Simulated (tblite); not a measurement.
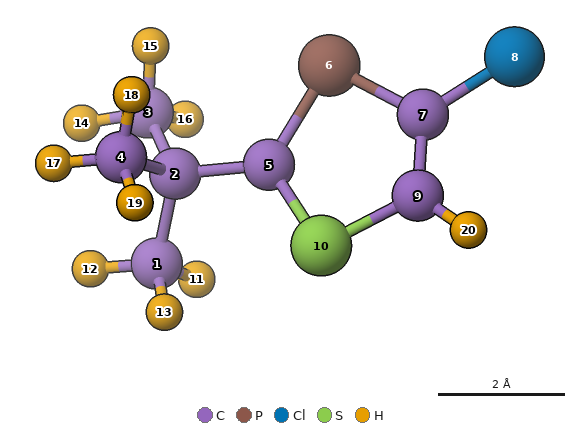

This is the input geometry for a relaxation of C7H10ClPS. The picture is a ball-and-stick view, seen at a tilt.

Method: GFN2-xTB geometry optimisation, gas phase (tblite 0.8.0).

```xyz
20

C    -1.3811   -1.4583    0.0969
C    -0.8537   -0.0041    0.0059
C    -1.5093    0.6310   -1.2170
C    -1.3075    0.7743    1.2592
C     0.6902    0.0102   -0.0512
P     1.6323    1.2343   -1.1037
C     3.2039    0.4916   -0.5366
Cl    4.6684    1.1266   -1.1803
C     3.1818   -0.5324    0.3995
S     1.6313   -1.0594    0.9572
H    -1.0304   -2.0639   -0.7423
H    -2.4896   -1.4733    0.0708
H    -1.1015   -1.9554    1.0367
H    -2.6065    0.5472   -1.1691
H    -1.2997    1.7132   -1.2986
H    -1.2009    0.1489   -2.1367
H    -2.3988    0.7849    1.3496
H    -0.9621    1.8012    1.2409
H    -0.9181    0.3194    2.1939
H     4.0462   -1.0252    0.8219
```

Predict the outcome.

P6 moves most after the best rigid fit: 0.50 Å. By element the largest moves are P 0.50 Å, H 0.42 Å, S 0.40 Å, Cl 0.39 Å, C 0.24 Å. Among the contacts that change: C5–P6 1.869 → 1.714 Å, P6–C7 1.828 → 1.780 Å, C2–C5 1.545 → 1.506 Å, C7–C9 1.388 → 1.354 Å. Bond angles that change, for instance: C3–C2–C5 113.3° → 109.6°, H14–C3–H15 105.5° → 108.6°, C2–C5–S10 120.8° → 117.7°. Among other motions, torsion angles change about C2–C5 by about 20°. After 107 geometry steps the energy has fallen by 51.0 kJ/mol.

History of the run:

```
step  E − E(0), kJ/mol
   0              0.00
   1            -29.09
   2            -37.85
   3            -40.62
   4            -42.19
   5            -43.97
   6            -45.31
   7            -46.96
   8            -47.86
   9            -48.37
  10            -48.64
  15            -49.76
  20            -50.09
  25            -50.14
  30            -50.21
  36            -50.33
  41            -50.38
  46            -50.41
  51            -50.44
  56            -50.48
  61            -50.53
  66            -50.56
  71            -50.64
  76            -50.71
  81            -50.82
  87            -50.88
  92            -50.92
  97            -50.94
 102            -50.96
 107            -50.99
```

Final geometry:

```xyz
20

C    -1.3305   -1.4609    0.0143
C    -0.8616   -0.0009    0.0134
C    -1.4730    0.7303   -1.1813
C    -1.3035    0.6826    1.3131
C     0.6406    0.0409   -0.0835
P     1.5234    0.8047   -1.3386
C     3.0894    0.3537   -0.6227
Cl    4.5649    0.8117   -1.3911
C     3.0908   -0.3546    0.5308
S     1.5510   -0.7347    1.1700
H    -1.0089   -1.9604   -0.8968
H    -2.4154   -1.5064    0.0705
H    -0.9169   -1.9945    0.8670
H    -2.5586    0.7034   -1.1229
H    -1.1522    1.7701   -1.1961
H    -1.1624    0.2603   -2.1124
H    -2.3889    0.6970    1.3767
H    -0.9407    1.7079    1.3417
H    -0.9110    0.1514    2.1775
H     3.9585   -0.6907    1.0674
```

After the run, drawn alike:

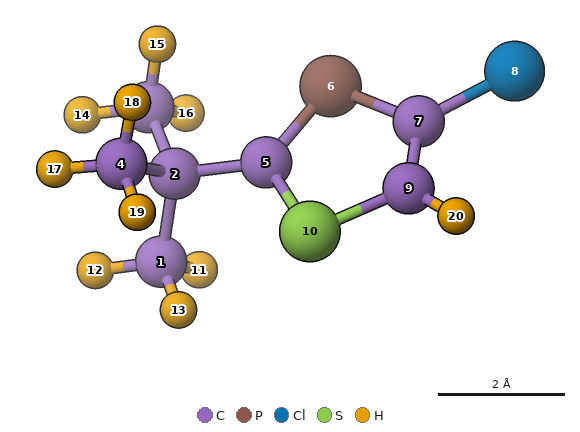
